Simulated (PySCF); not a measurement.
System: C$_{4}$H$_{11}$FOSi.

```xyz
18

C    -2.6564   -0.3090    0.8059
C    -1.6143    0.4030   -0.0470
C    -0.2350   -0.2419    0.0858
C     0.8218    0.4536   -0.7600
F     0.9823    1.7648   -0.2865
Si    2.5623   -0.3680   -0.6927
O     3.1502   -0.2367    0.8106
H    -2.7434   -1.3524    0.5089
H    -3.6295    0.1630    0.6921
H    -2.3800   -0.2737    1.8575
H    -1.5484    1.4512    0.2523
H    -1.9221    0.3758   -1.0955
H    -0.2839   -1.2868   -0.2271
H     0.0781   -0.2187    1.1321
H     0.4554    0.5732   -1.7849
H     3.4082    0.3269   -1.6613
H     2.4509   -1.8039   -0.8946
H     3.0950    0.5861    1.2928
```

Geometry: GFN2-xTB.

All numbers below come from PBE0/pcSseg-1, SCF density, gas phase, non-relativistic (PySCF 2.14.0).

**What will maps of the electron density and electron localisation function show?**

C–C (1.52 Å): the density is about 1.7 e/Å³ at the midpoint; the ELF peaks at about 0.95 between the atoms, as expected for a shared electron pair.
C–Si (1.93 Å): ρ at the midpoint is about 0.94 e/Å³; the ELF peaks at about 1 between the atoms (localised, covalent bonding).
C–H (1.09 Å): ρ is about 2 e/Å³ halfway; the ELF climbs to about 1 towards the hydrogen, as it does in any bond to H (an ordinary covalent bond to hydrogen).

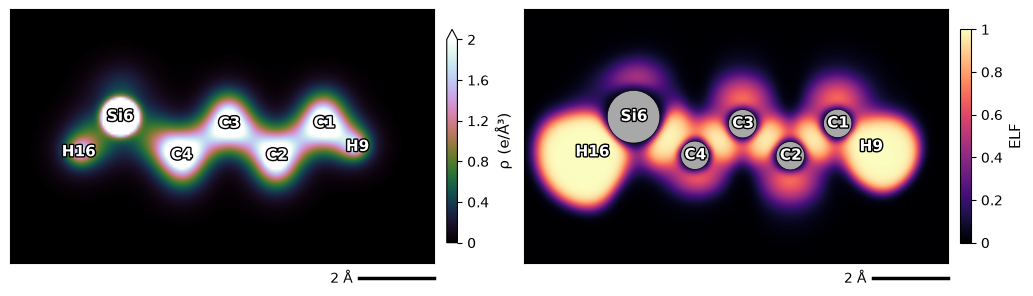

Computed electron density and electron localisation function on the plane of atoms C3, C4 and Si6, in this order. Grey discs cover the atomic cores in the ELF map. 

The PBE0/pcSseg-1 NMR shielding run behind this (18 atoms in its input) took 59 s on one thread of Arm Neoverse N1, with a peak memory of 0.82 GiB. The host was shared with other jobs, which can slow a run.
